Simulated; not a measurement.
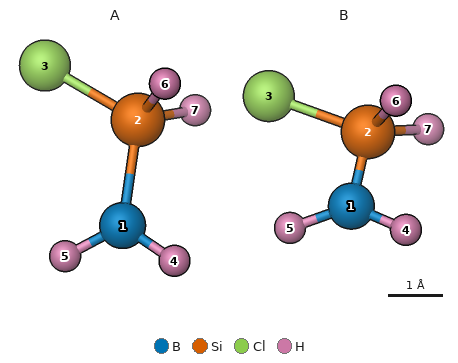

Two geometries of BSiH4Cl, drawn at one scale. One is the start of a relaxation, the other its converged end. The picture is a ball-and-stick view, seen at a tilt.

Theory: RKS PBE-D4/def2-SVP. Settings: force threshold 0.03 eV/Å; at most 250 steps.

### Which of the two is the end point?

Structure A is the relaxed one. Over 6 geometry steps the energy falls by 628.2 kJ/mol. The largest force component goes from 22 to 0.01 eV/Å. The largest moves after the best rigid fit, 0.59 Å, are those of Cl3 and H4. Largest moves by element: H 0.59 Å, Cl 0.58 Å, B 0.37 Å, Si 0.23 Å. Near-neighbour distances that change, for instance: B1–Si2 1.427 → 2.009 Å, B1–H4 1.153 → 1.218 Å, Si2–H6 1.574 → 1.509 Å, Si2–Cl3 2.040 → 2.093 Å. Among the angles between lasting bonds that change: H4–B1–H5 137.4° → 118.4°, Si2–B1–H4 102.9° → 117.6°, B1–Si2–Cl3 99.3° → 113.9°. The run took 5.5 s on 2 threads of Intel Xeon 6975P-C, on a shared host.
